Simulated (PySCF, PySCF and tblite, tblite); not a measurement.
# C7H7NO: conformers and averaged spectra, part 2 of 2

PySCF and tblite. Atoms count from 0. The steps go on from the part before.

### Step 5. Couplings, conformer 1: B3LYP/6-31G*+pcJ-1

The job: settings as JSON, then the geometry in Å.

```
{"job": {"xc": "B3LYP", "basis": {"default": "6-31G*", "H": "pcJ-1"}, "nuclei": ["H", "F", "P", "Si", "B"], "kind": "j"}, "charge": 0, "multiplicity": 1}
N     -1.939346    -1.163644     1.852438
C     -1.571659    -0.853426     0.815353
C     -1.080920    -0.457956    -0.482202
C      0.318468    -1.031373    -0.733712
C      1.284924    -0.545024     0.342989
C      1.178641     0.927442     0.546221
C      0.138814     1.657087     0.140318
C     -1.038647     1.078977    -0.507224
O     -1.928400     1.728186    -0.999585
H     -1.796368    -0.801824    -1.237565
H      0.277828    -2.122392    -0.744730
H      0.659252    -0.691245    -1.714692
H      2.311786    -0.809935     0.081051
H      1.058992    -1.036773     1.296373
H      2.005728     1.402352     1.056552
H      0.113309     2.728492     0.277005
```

The program printed:

```text
coarse grid: 14096 points
cycle   1  E = -400.7819696982  dE =  1.536e+00  |g| = 9.332e-01  |ddm| = 4.048e+00
cycle   2  E = -399.9795308605  dE =  8.024e-01  |g| = 2.162e+00  |ddm| = 3.097e+00
cycle   3  E = -400.9586024327  dE = -9.791e-01  |g| = 2.248e-01  |ddm| = 2.419e+00
cycle   4  E = -400.9698657553  dE = -1.126e-02  |g| = 9.514e-02  |ddm| = 3.116e-01
cycle   5  E = -400.9717514568  dE = -1.886e-03  |g| = 3.916e-02  |ddm| = 1.087e-01
cycle   6  E = -400.9720566827  dE = -3.052e-04  |g| = 1.247e-02  |ddm| = 3.888e-02
cycle   7  E = -400.9720874218  dE = -3.074e-05  |g| = 4.014e-03  |ddm| = 1.136e-02
cycle   8  E = -400.9720909305  dE = -3.509e-06  |g| = 1.461e-03  |ddm| = 4.999e-03
final grid: 138264 points
cycle   9  E = -400.9006503381  dE = -3.799e-05  |g| = 7.508e-03  |ddm| = 3.145e-02
cycle  10  E = -400.9006225063  dE =  2.783e-05  |g| = 1.364e-02  |ddm| = 1.785e-02
cycle  11  E = -400.9006625293  dE = -4.002e-05  |g| = 3.107e-03  |ddm| = 1.297e-02
cycle  12  E = -400.9006644794  dE = -1.950e-06  |g| = 5.170e-04  |ddm| = 2.734e-03
cycle  13  E = -400.9006645232  dE = -4.380e-08  |g| = 2.759e-04  |ddm| = 5.728e-04
cycle  14  E = -400.9006645386  dE = -1.549e-08  |g| = 7.056e-05  |ddm| = 2.650e-04
cycle  15  E = -400.9006645395  dE = -8.733e-10  |g| = 3.094e-05  |ddm| = 8.198e-05
converged SCF energy = -400.9006645395

Indirect spin-spin couplings (Hz)
  i      j    bonds     total        FC       PSO       DSO        SD
  9 H   10 H    3      3.675     3.597     0.136    -0.057         -
  9 H   11 H    3      4.072     3.960     0.125    -0.013         -
  9 H   12 H    4      0.217     0.660     1.231    -1.674         -
  9 H   13 H    4     -0.971    -0.536     1.067    -1.503         -
  9 H   14 H    5     -0.593    -0.012     1.208    -1.790         -
  9 H   15 H    4      0.313     0.885     1.249    -1.821         -
 10 H   11 H    2    -13.854   -13.571     1.718    -2.001         -
 10 H   12 H    3      2.165     2.278     0.398    -0.510         -
 10 H   13 H    3      5.114     4.986    -0.014     0.143         -
 10 H   14 H    4      1.010     1.507     1.246    -1.743         -
 10 H   15 H    5     -0.490     0.087     1.217    -1.794         -
 11 H   12 H    3      4.712     4.641     0.044     0.028         -
 11 H   13 H    3     11.593    12.390     1.776    -2.573         -
 11 H   14 H    4     -0.942    -0.535     0.829    -1.236         -
 11 H   15 H    5     -0.225     0.153     0.708    -1.085         -
 12 H   13 H    2    -21.170   -20.976     1.756    -1.950         -
 12 H   14 H    3      7.190     7.127     0.172    -0.109         -
 12 H   15 H    4     -2.014    -1.459     1.065    -1.621         -
 13 H   14 H    3      2.948     3.143     0.652    -0.847         -
 13 H   15 H    4     -4.569    -4.020     1.003    -1.553         -
 14 H   15 H    3     11.875    12.217     0.044    -0.386         -
```

Run time: 40 s. Hardware: 1 thread of Arm Neoverse V2, shared host; peak memory 0.94 GiB.

In short: HOMO -7.15 eV, LUMO -1.93 eV; dipole 4.74 D.

### Step 6. Couplings, conformer 2: B3LYP/6-31G*+pcJ-1

The job: settings as JSON, then the geometry in Å.

```
{"job": {"xc": "B3LYP", "basis": {"default": "6-31G*", "H": "pcJ-1"}, "nuclei": ["H", "F", "P", "Si", "B"], "kind": "j"}, "charge": 0, "multiplicity": 1}
N      3.398229    -1.028516     0.439426
C      2.334771    -0.617416     0.508203
C      0.971974    -0.143583     0.570629
C      0.027355    -1.165087    -0.074979
C     -1.414779    -0.682872     0.036740
C     -1.545786     0.712718    -0.470212
C     -0.519883     1.559697    -0.547011
C      0.834499     1.241624    -0.082016
O      1.751246     2.023066    -0.147036
H      0.708523    -0.009897     1.629926
H      0.294296    -1.277919    -1.128770
H      0.146949    -2.136863     0.408588
H     -1.739783    -0.707442     1.083539
H     -2.080152    -1.345308    -0.520592
H     -2.533113     1.026927    -0.780476
H     -0.641945     2.559814    -0.937372
```

The program printed:

```text
coarse grid: 14096 points
cycle   1  E = -400.7766248867  dE =  1.533e+00  |g| = 9.393e-01  |ddm| = 4.104e+00
cycle   2  E = -399.9440433930  dE =  8.326e-01  |g| = 2.187e+00  |ddm| = 3.325e+00
cycle   3  E = -400.9596674875  dE = -1.016e+00  |g| = 2.174e-01  |ddm| = 2.599e+00
cycle   4  E = -400.9700062407  dE = -1.034e-02  |g| = 9.716e-02  |ddm| = 2.968e-01
cycle   5  E = -400.9719888241  dE = -1.983e-03  |g| = 4.105e-02  |ddm| = 1.155e-01
cycle   6  E = -400.9723195489  dE = -3.307e-04  |g| = 1.276e-02  |ddm| = 4.161e-02
cycle   7  E = -400.9723523123  dE = -3.276e-05  |g| = 3.832e-03  |ddm| = 1.219e-02
cycle   8  E = -400.9723553986  dE = -3.086e-06  |g| = 1.540e-03  |ddm| = 5.046e-03
final grid: 138264 points
cycle   9  E = -400.9006029541  dE = -3.294e-05  |g| = 7.277e-03  |ddm| = 2.704e-02
cycle  10  E = -400.9005759015  dE =  2.705e-05  |g| = 1.335e-02  |ddm| = 1.748e-02
cycle  11  E = -400.9006145804  dE = -3.868e-05  |g| = 2.932e-03  |ddm| = 1.265e-02
cycle  12  E = -400.9006163396  dE = -1.759e-06  |g| = 4.976e-04  |ddm| = 2.744e-03
cycle  13  E = -400.9006163821  dE = -4.254e-08  |g| = 2.519e-04  |ddm| = 5.610e-04
cycle  14  E = -400.9006163947  dE = -1.260e-08  |g| = 7.760e-05  |ddm| = 2.622e-04
cycle  15  E = -400.9006163958  dE = -1.132e-09  |g| = 2.915e-05  |ddm| = 8.859e-05
cycle  16  E = -400.9006163961  dE = -2.113e-10  |g| = 7.486e-06  |ddm| = 3.434e-05
converged SCF energy = -400.9006163961

Indirect spin-spin couplings (Hz)
  i      j    bonds     total        FC       PSO       DSO        SD
  9 H   10 H    3     14.999    15.738     1.798    -2.537         -
  9 H   11 H    3      4.391     4.310     0.170    -0.090         -
  9 H   12 H    4      0.561     0.020    -1.067     1.607         -
  9 H   13 H    4     -0.857    -0.465     1.063    -1.454         -
  9 H   14 H    5     -0.264     0.139     0.799    -1.203         -
  9 H   15 H    4     -0.976    -0.535     0.948    -1.389         -
 10 H   11 H    2    -14.060   -13.826     1.650    -1.885         -
 10 H   12 H    3     12.167    12.979     1.810    -2.622         -
 10 H   13 H    3      4.489     4.426     0.072    -0.009         -
 10 H   14 H    4     -0.867    -0.494     0.769    -1.142         -
 10 H   15 H    5     -0.151     0.204     0.664    -1.018         -
 11 H   12 H    3      4.886     4.819     0.109    -0.043         -
 11 H   13 H    3      2.515     2.611     0.359    -0.454         -
 11 H   14 H    4      1.094     1.590     1.244    -1.739         -
 11 H   15 H    5     -0.459     0.112     1.204    -1.775         -
 12 H   13 H    2    -20.244   -20.008     1.832    -2.068         -
 12 H   14 H    3      2.672     2.953     0.802    -1.083         -
 12 H   15 H    4     -4.420    -3.858     1.024    -1.586         -
 13 H   14 H    3      7.598     7.526     0.169    -0.097         -
 13 H   15 H    4     -1.823    -1.259     1.089    -1.654         -
 14 H   15 H    3     11.771    12.125     0.066    -0.420         -
```

It took 41 s on 1 thread of Arm Neoverse V2, shared host; peak memory 0.94 GiB.

In short: HOMO -7.21 eV, LUMO -1.95 eV; dipole 6.61 D.

### Step 7. Boltzmann average: properties at PBE0/pcSseg-1

The job: settings as JSON, then the geometry in Å.

```
{"job": {"study": "conf", "smiles": "N#C[C@@H]1CCC=CC1=O", "search": {"seed": 2774, "n_embed": 60, "ff_keep": 14, "window": 3.0, "nmax": 9, "temps": [150, 200, 250, 298.15, 400], "t_ref": 298.15, "order": 0.0005}, "level": {"nmr": {"xc": "PBE0", "basis": "pcSseg-1"}, "j": {"xc": "B3LYP", "basis": {"default": "6-31G*", "H": "pcJ-1"}, "nuclei": ["H", "F", "P", "Si", "B"]}}, "kind": "conf"}, "charge": 0, "multiplicity": 1}
N     -1.939346    -1.163644     1.852438
C     -1.571659    -0.853426     0.815353
C     -1.080920    -0.457956    -0.482202
C      0.318468    -1.031373    -0.733712
C      1.284924    -0.545024     0.342989
C      1.178641     0.927442     0.546221
C      0.138814     1.657087     0.140318
C     -1.038647     1.078977    -0.507224
O     -1.928400     1.728186    -0.999585
H     -1.796368    -0.801824    -1.237565
H      0.277828    -2.122392    -0.744730
H      0.659252    -0.691245    -1.714692
H      2.311786    -0.809935     0.081051
H      1.058992    -1.036773     1.296373
H      2.005728     1.402352     1.056552
H      0.113309     2.728492     0.277005
```

The program printed:

```text
conformer  sym    E(xTB)   E(DFT)   G(298.15 K)  weight  dipole/D
    1     C1      0.000    0.000    0.000   0.7771    4.994
    2     C1      2.096    0.954    0.740   0.2229    6.901

mean shielding (ppm) by class
class atoms           150 K      200 K      250 K   298.15 K      400 K
  0 N  0            -37.589    -37.659    -37.722    -37.774    -37.856
  1 C  1             65.453     65.419     65.387     65.362     65.321
  2 C  2            147.723     147.66    147.603    147.556    147.482
  3 C  3             155.87    155.755     155.65    155.565     155.43
  4 C  4            159.221    159.098    158.985    158.893    158.747
  5 C  5             26.382     26.472     26.554      26.62     26.726
  6 C  6             52.012     51.908     51.814     51.737     51.615
  7 C  7             -5.924     -5.906     -5.889     -5.875     -5.854
  8 O  8           -338.889   -338.778   -338.676   -338.594   -338.463
  9 H  9             28.537     28.544      28.55     28.555     28.563
 10 H  10            29.449     29.454      29.46     29.464      29.47
 11 H  11              29.6     29.587     29.575     29.565     29.549
 12 H  12            29.352     29.346      29.34     29.336     29.329
 13 H  13            28.604     28.648     28.688     28.721     28.774
 14 H  14            24.312     24.315     24.318     24.321     24.325
 15 H  15            25.425     25.421     25.418     25.415     25.411
```

The search (ETKDG, MMFF94s, GFN2-xTB) embedded 60 structures, kept 2 distinct ones after the force field and 2 after xTB; 2 were carried on (window 3.0 kcal/mol at the search's own energies). Energies: PBE0/pcSseg-1 with D3(BJ).

The conformers at 298 K:

```csv
no.,group,mirror pair,ΔE xTB,ΔE DFT,ΔG,weight (%),μ (D),"A, B, C (GHz)"
1,C1,no,0.00,0.00,0.00,77.7,4.99,"1.96, 1.92, 1.32"
2,C1,no,2.10,0.95,0.74,22.3,6.90,"2.82, 1.48, 1.01"
```

Energies in kcal/mol. ΔG holds xTB vibrations and rotation, symmetry numbers and mirror pairs.

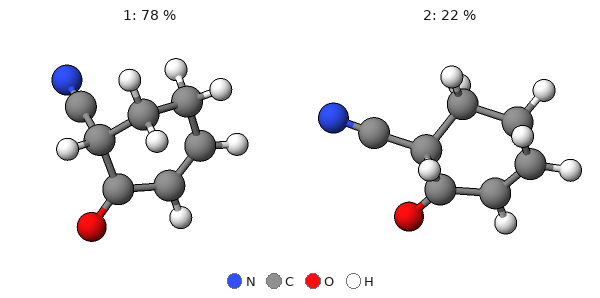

The conformers with their weights.

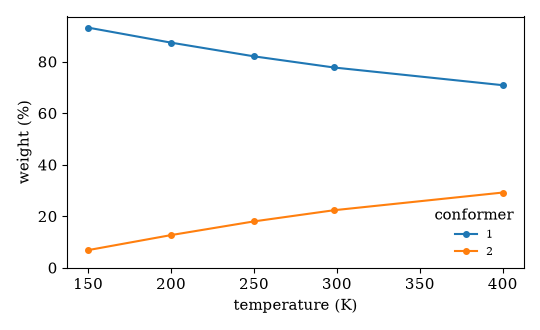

Weights against temperature.

Other ways of weighting, at the same temperature:

```csv
scheme,1,2,mean μ (D)
DFT free energy,78,22,5.42
"DFT energy, symmetry counted",83,17,5.31
DFT energy alone,83,17,5.31
"xTB energy, symmetry counted",97,3,5.05
xTB free energy,96,4,5.07
lowest conformer only,100,0,4.99
equal weights,50,50,5.95
```

Shifts against references run at the same level ($^{13}$C TMS 186.9, $^{17}$O H2O 336.1, $^{15}$N NH3 267.7, $^{1}$H TMS 31.72 ppm of shielding), by class of atoms, at 298 K:

```csv
atoms,environment,no. 1,no. 2,average
C7,ketone carbonyl carbon,192.9,192.6,192.8
C5,β carbon of a C=C–C=O unit,160.6,159.1,160.3
C6,α carbon of a C=C–C=O unit,134.8,136.6,135.2
C1,nitrile carbon,121.4,122.0,121.6
C2,sp3 CH α to a carbonyl,39.1,40.2,39.4
C3,sp3 CH2 in a ring,30.9,32.9,31.4
C4,allylic sp3 CH2,27.6,29.7,28.0
H14,hydrogen on a β carbon of a C=C–C=O unit,7.41,7.35,7.40
H15,hydrogen on an α carbon of a C=C–C=O unit,6.29,6.35,6.30
H9,hydrogen on an sp3 CH α to a carbonyl,3.19,3.07,3.16
H13,hydrogen on an allylic sp3 CH2,3.16,2.40,3.00
H12,hydrogen on an allylic sp3 CH2,2.36,2.46,2.38
H10,hydrogen on an sp3 CH2 in a ring,2.27,2.18,2.25
H11,hydrogen on an sp3 CH2 in a ring,2.10,2.33,2.15
N0,nitrile nitrogen,305.2,306.4,305.5
O8,ketone oxygen,675.1,673.2,674.7
```

Couplings (Hz, B3LYP/6-31G*+pcJ-1; one pair named for each class), from conformers that hold 100 % of the weight:

```csv
pair,bonds,no. 1,no. 2,average
H12–H13,2,-21.2,-20.2,-21.0
H10–H11,2,-13.8,-14.1,-13.9
H14–H15,3,11.9,11.8,11.8
H11–H13,3,11.6,2.5,9.6
H9–H10,3,3.7,15.0,6.2
H12–H14,3,7.2,2.7,6.2
H10–H13,3,5.1,4.5,5.0
H11–H12,3,4.7,4.9,4.8
H10–H12,3,2.2,12.2,4.4
H9–H11,3,4.1,4.4,4.1
H13–H15,4,-4.6,-1.8,-4.0
H12–H15,4,-2.0,-4.4,-2.5
H9–H13,4,-1.0,-0.9,-0.9
H10–H14,4,1.0,-0.9,0.6
```

Effective distances for nuclear Overhauser effects, ⟨r⁻⁶⟩^(−1/6) over all pairs of two classes (Å): H12···H13 1.76; H10···H11 1.77; H10···H13 2.44; H14···H15 2.44; H11···H12 2.45; H12···H14 2.48; H9···H11 2.51; H13···H14 2.57.

### Step 8. Outcome

The summary covers parts 1 to 2.

| quantity | value |
| --- | --- |
| conformers | 2; the first in weight is no. 1 (C1), 78 % at 298 K |
| root-mean-square dipole | 5.48 D |
| averaged $^{13}$C shifts (PBE0/pcSseg-1) | 192.8, 160.3, 135.2, 121.6, 39.4, 31.4, 28.0 ppm |
| averaged $^{1}$H shifts (PBE0/pcSseg-1) | 7.40, 6.30, 3.16, 3.00, 2.38, 2.25, 2.15 ppm |

What this shows: At 298 K conformer 1 holds 78 % of the ensemble (93 % at 150 K, 71 % at 400 K). Among conformers over 5 %, H13 differs by 0.76 ppm, while the average moves by 0.17 ppm from 150 to 400 K. Among vicinal couplings, H9–H10 differs most between the conformers listed (3.7 for no. 1, 15.0 for no. 2; average 6.2 Hz).
